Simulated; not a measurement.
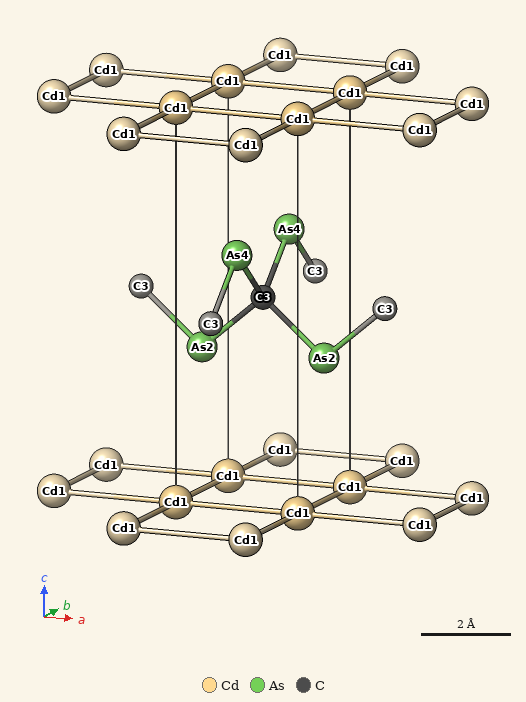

Fig. 1: The structure as given in the input (ball-and-stick view of the cell of the calculation, seen slightly off an axis; neighbours outside the cell are drawn fainter; atoms are numbered from 1 in the order of the input). An atom can appear more than once, as a periodic image. Near neighbours in the periodic cell (some may lie outside the picture): Cd has 4 Cd at 3.00 Å; As has 2 C at 1.97 Å; C has 4 As at 1.97 Å.

**CdAs2C: single-point calculation**

The run: single-point calculation of CdAs2C (4 atoms in the cell). Method and program: DFT, r2SCAN, plane waves, PAW, no spin polarisation.

The structure was built on a prototype by a generator; it need not be a known phase. The geometry comes from this level: r2SCAN. It belongs to a series of runs on one base structure; here: scf.mixing.preconditioner = none. Figures and captions count atoms from 1; the log counts them from 0 in places.

Input file
```yaml
crystal:
  lattice:
    - [2.9975611044, 0.0, 0.0]
    - [0.0, 2.9975611044, 0.0]
    - [0.0, 0.0, 9.1359388305]
  atoms:
    - { symbol: Cd, position: [0.0, 0.0, 0.0] }
    - { symbol: As, position: [0.0, 0.5, 0.3603164593] }
    - { symbol: C, position: [0.5, 0.5, 0.5] }
    - { symbol: As, position: [0.5, 0.0, 0.6396835407] }
kpoints:
  mp_grid: { grid: [6, 6, 2] }
hamiltonian:
  xc: r2scan
scf:
  occupations: { method: fermi_dirac, width: 0.02 }
  n_extra_bands: 5
  mixing: { preconditioner: none }
output:
  forces: true
  stress: true
  eigenvalues: true
```

Machine: 4 threads of Arm Neoverse N1, 112 GiB of memory available, shared host.

Launched with:
```bash
dft run input.yaml --threads 4 --pin off --max-ram 3686MiB --backend cpu --events-out ev --progress --plain --runs-dir out
```

Log
```
scf.n_extra_bands = 5 over 27 filled bands (N_el = 54.0): the run solves 32 bands
Engine: dft, aarch64-unknown-linux-gnu
Pseudopotentials: kind: paw
Pseudopotential: Cd, paw, valence charge 20, recommended cutoff 500 eV (meta_gga), Cd.paw
Pseudopotential: As, paw, valence charge 15, recommended cutoff 500 eV (meta_gga), As.paw
Pseudopotential: C, paw, valence charge 4, recommended cutoff 500 eV (meta_gga), C.paw
Functional definition: r2SCAN
  parameter k0 = 0.174
  parameter k1 = 0.065
  parameter a1 = 4.9479
  exchange = r2scan_x(k0 = k0, k1 = k1, a1 = a1)
  correlation = r2scan_c
Crystal: 4 atoms, lattice volume = 82.090 Å³
Basis set: ecut = 500 eV, 2089 PW (Γ), exchange–correlation on 96×96×288 points (64 copies of the dense FFT grid, shifted against one another)
Bands: 32, of which v1, the nominal top of the filled ones, is band 27 counted from 1 (26 counted from 0)
Symmetry: 8 space group operations
Space group: P-4m2 (ITA 115), of the structure as read, at distance tolerance 4.3e-5 Å
k-points: 20 of 72
Non-local potential: Cd, projectors of the file, l = 0: 3, l = 1: 2, l = 2: 2, l = 3: 1
Non-local potential: As, projectors of the file, l = 0: 2, l = 1: 2, l = 2: 3, l = 3: 1
Non-local potential: C, projectors of the file, l = 0: 2, l = 1: 2, l = 2: 1
PAW form: soft (Blöchl's): semilocal exchange-correlation on the pseudo side does not see the compensation charge
PAW frozen core: Cd, regenerated for the run's functional (the file was generated under x = pbe(κ = 0.804, μ = 0.2195149727645171), c = pbe(β = 0.06672455060314922))
PAW frozen core: As, regenerated for the run's functional (the file was generated under x = pbe(κ = 0.804, μ = 0.2195149727645171), c = pbe(β = 0.06672455060314922))
PAW frozen core: C, regenerated for the run's functional (the file was generated under x = pbe(κ = 0.804, μ = 0.2195149727645171), c = pbe(β = 0.06672455060314922))
PAW one-centre angular grid: Cd, 590 points (default); XC on 160 Gauss nodes
PAW one-centre angular grid: As, 590 points (default); XC on 160 Gauss nodes
PAW one-centre angular grid: C, 302 points (default); XC on 239 of its mesh's 2573 points in the sphere
Initial density: superposition of atomic densities (neutral atoms: chi_scale 0, normalization atom), corrected by the library's trained network
Initial wavefunctions: pseudopotential atomic-orbital guess
Functional: x = r2scan, c = r2scan; τ floored in thin density (d = 2e-4 eV/Å³)
SCF iter   1: F=—  HF=-18246.979281 eV  |F-HF|=—  |Δ(HF+E_count)|=         —  Δρ=7.68e-3  dr2=3.12e-1  dr2_τ=1.04e-1  ethr=1.77e-3  ⟨swp⟩=6.2  Hψ=2443  notcnv=0
SCF iter   2: F=—  HF=-18247.211978 eV  |F-HF|=—  |Δ(HF+E_count)|=   2.33e-1  Δρ=1.65e-2  dr2=2.81e0  dr2_τ=1.45e-2  ethr=5.78e-4  ⟨swp⟩=3.1  Hψ=1041  notcnv=0  defer=14  recentre
SCF iter   3: F=—  HF=-18246.976864 eV  |F-HF|=—  |Δ(HF+E_count)|=   2.35e-1  Δρ=3.94e-3  dr2=4.62e-2  dr2_τ=3.88e-4  ethr=5.78e-4  ⟨swp⟩=3.0  Hψ=987  notcnv=0  defer=12
SCF iter   4: F=—  HF=-18246.966794 eV  |F-HF|=—  |Δ(HF+E_count)|=   1.01e-2  Δρ=1.57e-3  dr2=5.01e-3  dr2_τ=2.14e-4  ethr=8.56e-5  ⟨swp⟩=2.2  Hψ=916  notcnv=0  defer=13
SCF iter   5: F=—  HF=-18246.966427 eV  |F-HF|=—  |Δ(HF+E_count)|=   3.66e-4  Δρ=6.62e-4  dr2=6.45e-4  dr2_τ=1.91e-5  ethr=9.28e-6  ⟨swp⟩=2.0  Hψ=794  notcnv=0  defer=13
SCF iter   6: F=—  HF=-18246.966461 eV  |F-HF|=—  |Δ(HF+E_count)|=   3.34e-5  Δρ=2.19e-4  dr2=1.90e-5  dr2_τ=4.32e-6  ethr=1.20e-6  ⟨swp⟩=1.9  Hψ=721  notcnv=0  defer=13
SCF iter   7: F=—  HF=-18246.966465 eV  |F-HF|=—  |Δ(HF+E_count)|=   4.56e-6  Δρ=6.91e-5  dr2=9.94e-6  dr2_τ=3.06e-7  ethr=3.52e-8  ⟨swp⟩=2.0  Hψ=885  notcnv=0  defer=13
SCF iter   8: F=—  HF=-18246.966466 eV  |F-HF|=—  |Δ(HF+E_count)|=   6.40e-7  Δρ=1.28e-5  dr2=1.43e-7  dr2_τ=6.59e-9  ethr=1.84e-8  ⟨swp⟩=2.0  Hψ=792  notcnv=0  defer=13
SCF iter   9: F=-18246.966466 eV  HF=-18246.966466 eV  |F-HF|=3.65e-9  |Δ(HF+E_count)|=   1.19e-7  Δρ=2.28e-6  dr2=3.13e-9  dr2_τ=2.06e-10  ethr=1.85e-10  ⟨swp⟩=7.7  Hψ=2479  notcnv=0
SCF 1 converged in 9 iterations: F = -18246.966466 eV  dr2 = 3.13e-9
  greatest PAW one-centre occupation: 1.001 electrons in one spin orbital (limit 2), on the Cd atom at site 0 (counted from 0), in its partial waves of l = 1
SCF converged after 9 iterations
Free energy (F): -18246.966466 eV
Harris-Foulkes:  -18246.966466 eV  (|F-HF|=3.65e-9)
Internal energy: -18246.963937 eV  (E = F + TS)
E sigma→0 (E₀):  -18246.965201 eV
Entropy (-TS):   -0.002529 eV (-0.632 meV/atom)
Fermi energy:    9.831155 eV
--- Per-component energies (eV) ---
  E_band       = -1019.845061
  E_kinetic    = 799.154131
  E_local      = -7303.258539  (includes V_loc(G=0)·N_el)
  E_nonlocal   = -1280.064063
  E_hartree    = 3669.826324
  E_xc         = -363.270145
  E_vxc        = -479.768214  (∫ρ·V_xc dr)
  E_paw        = -7900.813808  (= ΣΔE_a)
  E_vpaw       = -125.742628  (= ΣTr[D̂ρ^β])
  E_aug_tail   = -0.000002  (compensation charges beyond the density's cutoff)
  E_vtau       = 30.179727  (kinetic-family band-sum trace: ∫τ·v_τ [+ j·A + Jᵃ·Aᵃ] dr)
  E_ewald      = -5865.033476
  E_core_change = -3.504360  (= ΣΔE_core)
  E_smearing   = -0.002529  (= −TS)
  E_closure    = -0.000000  (closes the sum)
  Σ components = -18246.966466   (vs F -18246.966466, Δ=0.00e0)
--- Forces (eV/Å), atoms counted from 1 ---
  atom   1  Cd     0.00000000     0.00000000     0.00000000
  atom   2  As     0.00000000     0.00000000    -0.21275886
  atom   3  C      0.00000000     0.00000000     0.00000000
  atom   4  As    -0.00000000     0.00000000     0.21275886
  max |Σ_I F_I| component: 0.00e0 eV/Å
--- Stress (GPa, compression-positive) ---
       -0.123587       0.000000      -0.000000
        0.000000      -0.123587       0.000000
       -0.000000       0.000000       1.287232
  P = ⅓ Tr σ = 0.3467 GPa (3.467 kbar)
--- Band table (eV; the first three rows and the last of 20) ---
  k-point 0: bands = ["-95.5411", "-55.7047", "-55.6467", "-55.6467", "-27.5662", "-27.5632", "-27.5060", "-27.5036", "-27.4895", "-27.4895", "-27.4329", "-27.4328", "-27.4239", "-27.4239", "-8.2470", "-3.9289", "0.3085", "0.6100", "1.3680", "1.3680", "1.6218", "1.7015", "4.9459", "6.0427", "6.0427", "6.1686", "11.7051", "11.8886", "12.6714", "12.6714", "13.5366", "16.6279"]
  k-point 1: bands = ["-95.5412", "-55.7047", "-55.6467", "-55.6467", "-27.5662", "-27.5632", "-27.5060", "-27.5036", "-27.4895", "-27.4895", "-27.4329", "-27.4328", "-27.4239", "-27.4239", "-8.2465", "-3.9381", "0.3076", "0.6238", "1.3679", "1.3679", "1.6217", "1.9465", "3.9030", "6.0431", "6.0431", "7.6196", "10.3191", "12.6619", "12.6619", "12.8438", "12.9828", "16.6739"]
  k-point 2: bands = ["-95.5406", "-55.7041", "-55.6555", "-55.6460", "-27.5599", "-27.5545", "-27.5086", "-27.5065", "-27.4939", "-27.4888", "-27.4321", "-27.4286", "-27.4260", "-27.4237", "-7.8635", "-3.6041", "0.4268", "0.7767", "1.2141", "1.3799", "1.5220", "1.8224", "4.0283", "5.5000", "6.2681", "6.3040", "9.8091", "12.5057", "12.6574", "12.9251", "14.7217", "15.2294"]
  k-point 19: bands = ["-95.5371", "-55.6994", "-55.6791", "-55.6791", "-27.5278", "-27.5278", "-27.5180", "-27.5016", "-27.5016", "-27.4939", "-27.4399", "-27.4278", "-27.4115", "-27.4115", "-3.2590", "-1.2522", "-1.2522", "0.5463", "0.9208", "0.9208", "1.3731", "1.9826", "2.5775", "5.1041", "6.2112", "6.2112", "7.0631", "11.4500", "12.7671", "12.7671", "13.7833", "13.7833"]
```

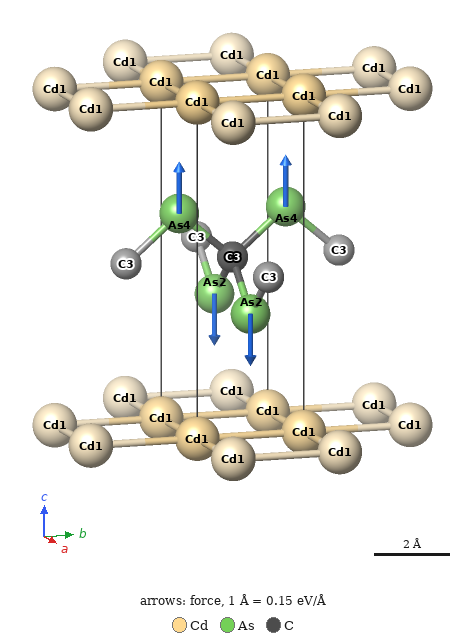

Fig. 2: Forces on the atoms as blue arrows (ball-and-stick view of the cell of the calculation, seen slightly off an axis; neighbours outside the cell are drawn fainter; atoms are numbered from 1 in the order of the input). The largest act on As2, As4 (0.21 eV/Å). The geometry is not a stationary point of this energy.

Key numbers

| quantity | value |
| --- | --- |
| outcome | converged |
| space group (tolerance 0.01 Å) | P-4m2 (115) |
| electrons treated | 54 |
| free energy | −18246.9665 eV |
| Fermi energy | 9.831 eV |
| band gap | none (metallic) |
| pressure | 0.35 GPa |
| largest force (length of the vector) | 0.213 eV/Å |
| wall time | 5.8 s (CPU time 21 s) |
| peak memory | 0.51 GiB |

Settings chosen away from the usual ones: scf.mixing.preconditioner = none.
